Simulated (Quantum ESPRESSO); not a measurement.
## SrO (001), rock salt: the electronic dielectric constant against in-plane strain

How does ε∞, from linear response (ph.x, fixed occupations, ions clamped), follow the in-plane strain?

Calculated with Quantum ESPRESSO 7.5, PBEsol, GBRV 1.5 ultrasoft potentials, cutoff 680 eV, Fermi–Dirac smearing 0.02 eV, k-mesh 8×8×6, no spin polarisation, no spin-orbit coupling.

| in-plane strain (%) | V (Å³/atom) | ε_xx | ε_yy | ε_zz | mean | gap (eV) |
| --- | --- | --- | --- | --- | --- | --- |
| −3 | 16.073 | 3.896 | 3.896 | 3.856 | 3.883 | 3.058 |
| −2 | 16.310 | 3.883 | 3.883 | 3.858 | 3.875 | 3.108 |
| −1 | 16.551 | 3.871 | 3.871 | 3.859 | 3.867 | 3.156 |
| 0 | 16.795 | 3.860 | 3.860 | 3.861 | 3.860 | 3.204 |
| 1 | 17.044 | 3.849 | 3.849 | 3.861 | 3.853 | 3.140 |
| 3 | 17.555 | 3.832 | 3.832 | 3.861 | 3.842 | 3.020 |

**Question.** Give the mean ε∞ and the long-wavelength refractive index at x = 2, a row left out above (x is the first column).

Least squares with ε = e0 + e1 x + e2 x² gives e0 = 3.8599, e1 = −0.0068714 and e2 = 0.0002976. At x = 2 this is 3.847, so n = √ε = 1.961 as an average over directions. The run itself gives 3.847, so the estimate misses by 0.000, a rounding's worth.

Along the table the mean ε∞ doesn't follow the smallest gap simply. Semilocal functionals tend to give ε∞ too large, the k-mesh wasn't converged for it (a zone-centred mesh of this size overestimates it where the gap is small), and polar lattice vibrations add to the static constant, which isn't calculated here.

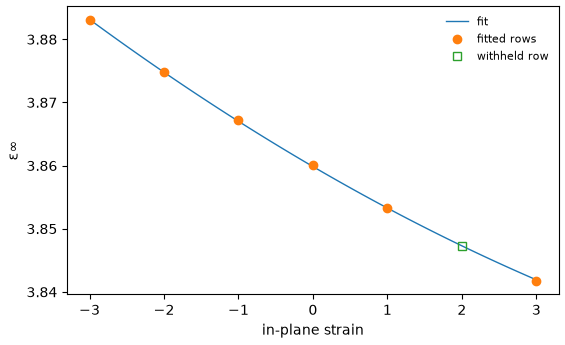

The fitted law, the rows behind it and the withheld row.

Wall times in the study that this comes from, which may hold more runs than are used here (Quantum ESPRESSO's pw.x, PBEsol, SrO, cutoff 680.3 eV), all on 4 MPI ranks of Arm Neoverse V1, shared host:

| run | atoms | k-mesh | runs | wall time |
| --- | --- | --- | --- | --- |
| cell relaxation | 2 | 9×9×9 | 1 | 8.2 s |
| cell relaxation, bands at fixed density and linear response | 4 | 8×8×6 | 7 | 2.5 to 3.1 min each |
